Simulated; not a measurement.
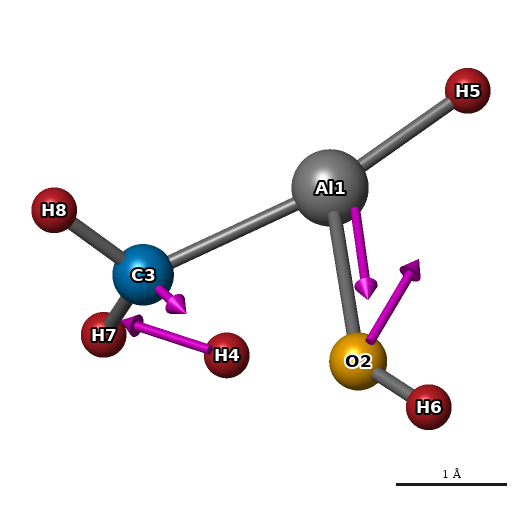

Arrows show the forces on the atoms, 0.4 Å of arrow for 1 eV/Å; forces under a tenth of the largest aren't drawn. Level of theory: PBE0-D4/def2-SVP.

Q: On which atom is the force largest, and how large is it?

A: On Al1: 2.81 eV/Å.

Q: Along which bond is the force strongest?

A: Al1–O2, now 2.176 Å: the forces pull its atoms together, so a first step downhill shortens it.

List the force components in the frame of the picture (x right, y up, z towards the viewer), in eV/Å.

| atom | Fx | Fy | Fz |
| --- | --- | --- | --- |
| Al1 | 0.29 | −2.06 | 1.88 |
| O2 | 1.13 | 1.90 | −1.25 |
| C3 | 0.64 | −0.58 | 0.72 |
| H4 | −2.05 | 0.67 | −1.29 |
| H5 | 0.03 | 0.01 | 0.00 |
| H6 | −0.02 | 0.06 | −0.06 |
| H7 | −0.01 | 0.00 | 0.00 |
| H8 | −0.01 | −0.01 | −0.01 |

Cost: the PBE0-D4/def2-SVP run behind this (8 atoms in its input) took 39 s of wall time on 2 threads of Arm Neoverse V1. The host was shared, and the program was a development build.
